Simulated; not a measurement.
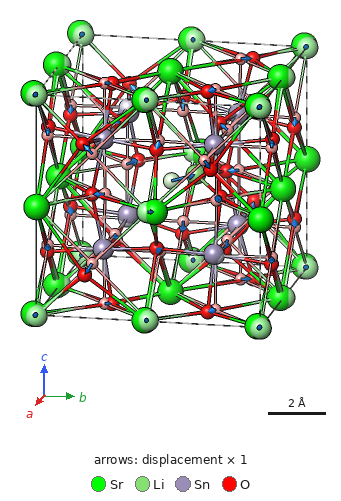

This is a relaxation of a defect cell of composition Sr₇LiSn₈O₂₃ (cell charge +1). The starting structure is drawn faded, the final one solid; blue arrows show the displacements, at their true length.

Style: ball-and-stick. Shown: the cell of the calculation (origin shifted), slightly off an axis.

All numbers below come from DFT, PBEsol, PAW, plane waves.

Input file:
```yaml
crystal:
  lattice:
    - [8.116700, 0.000000, 0.000000]
    - [0.000000, 8.116700, 0.000000]
    - [0.000000, 0.000000, 8.116700]
  atoms:
    - { symbol: Sr, position: [0.997958, 0.000938, 0.998870] }
    - { symbol: Sr, position: [0.001083, 0.999243, 0.499293] }
    - { symbol: Sr, position: [0.000122, 0.497429, 0.006329] }
    - { symbol: Sr, position: [0.002586, 0.497936, 0.499437] }
    - { symbol: Sr, position: [0.500062, 0.002875, 0.001930] }
    - { symbol: Sr, position: [0.499765, 0.998099, 0.502088] }
    - { symbol: Sr, position: [0.498084, 0.501690, 0.004034] }
    - { symbol: Li, position: [0.498673, 0.500387, 0.502862] }
    - { symbol: Sn, position: [0.247722, 0.249233, 0.249660] }
    - { symbol: Sn, position: [0.248368, 0.251933, 0.753357] }
    - { symbol: Sn, position: [0.248122, 0.751141, 0.250569] }
    - { symbol: Sn, position: [0.247102, 0.750417, 0.748810] }
    - { symbol: Sn, position: [0.750563, 0.250735, 0.247906] }
    - { symbol: Sn, position: [0.752064, 0.252976, 0.748093] }
    - { symbol: Sn, position: [0.749830, 0.750281, 0.247293] }
    - { symbol: Sn, position: [0.749455, 0.751568, 0.749544] }
    - { symbol: O, position: [0.255897, 0.252076, 0.498804] }
    - { symbol: O, position: [0.243886, 0.755436, 0.001675] }
    - { symbol: O, position: [0.249303, 0.748232, 0.497290] }
    - { symbol: O, position: [0.746264, 0.253066, 0.000428] }
    - { symbol: O, position: [0.748307, 0.254913, 0.498134] }
    - { symbol: O, position: [0.749703, 0.747876, 0.000822] }
    - { symbol: O, position: [0.749917, 0.753199, 0.497625] }
    - { symbol: O, position: [0.992187, 0.248488, 0.249435] }
    - { symbol: O, position: [0.996540, 0.249704, 0.747857] }
    - { symbol: O, position: [0.004535, 0.751434, 0.251599] }
    - { symbol: O, position: [0.001232, 0.752015, 0.747803] }
    - { symbol: O, position: [0.505043, 0.248980, 0.248105] }
    - { symbol: O, position: [0.502629, 0.247602, 0.747177] }
    - { symbol: O, position: [0.502291, 0.750584, 0.250540] }
    - { symbol: O, position: [0.502351, 0.751081, 0.749458] }
    - { symbol: O, position: [0.250009, 0.998321, 0.252884] }
    - { symbol: O, position: [0.250753, 0.998692, 0.749497] }
    - { symbol: O, position: [0.251310, 0.501649, 0.251559] }
    - { symbol: O, position: [0.246192, 0.499201, 0.751787] }
    - { symbol: O, position: [0.750876, 0.999823, 0.253543] }
    - { symbol: O, position: [0.747920, 0.999430, 0.749511] }
    - { symbol: O, position: [0.753704, 0.501736, 0.253133] }
    - { symbol: O, position: [0.749972, 0.495576, 0.752483] }
  symmetry: { detect: false }
kpoints:
  mp_grid: { grid: [1, 1, 1], shift: [0.25, 0.25, 0.25] }
hamiltonian:
  xc: pbesol
total_charge: 1
scf:
  occupations: { method: fermi_dirac, width: 0.01 }
relax:
  f_tol: 0.03
  max_steps: 80
  escape_saddle: false
  adjacent_minimum: "off"
output:
  forces: true
  eigenvalues: true
  populations: true
  charged_corrections: { epsilon: 17 }
```

Command:
```bash
dft run in.yaml --threads 8 --pin off --max-ram 118750MiB --runs-dir r --events-out ev --progress --plain --backend cuda --devices 0,
```

Atoms of which element are displaced furthest, and by how much?

Lithium: up to 0.95 Å, against 0.64 Å for oxygen.

What happened in the run?

The largest move is that of Li8, 0.95 Å along [0 3 1]. By element the largest moves are Li 0.95 Å, O 0.64 Å, Sr 0.25 Å, Sn 0.18 Å. The cell stays as it was. Among the contacts that change: Li8–O19 2.854 → 1.940 Å, Li8–O23 2.893 → 2.028 Å, Sr6–Li8 4.040 → 3.183 Å, Li8–O31 2.854 → 2.122 Å. New bonds form: Li8–O19 (2.85 → 1.94 Å), Li8–O23 (2.89 → 2.03 Å), Li8–O31 (2.85 → 2.12 Å). Bond angles that change, for instance: Sn10–O35–Sn12 179.2° → 148.3°, Sn9–O34–Sn11 178.3° → 147.7°, Sn9–O17–Sn10 176.4° → 146.0°. The energy falls by 4.672 eV per cell of the calculation in 15 geometry steps. Largest force component: 3.4 eV/Å at the start, 0.024 eV/Å at the end.

Limits of the set-up: the periodic images lie only 8.1 Å apart, so the values are limited by the cell's size; the cell is charged, on a uniform background, and energies carry no finite-size correction.

Run time: the run behind this (39 atoms in its input, 3 SCF iterations) took 15 s (wall time) on one NVIDIA GB300 GPU, with 8 threads of Arm Neoverse V2. The host was shared, and the program was a development build.
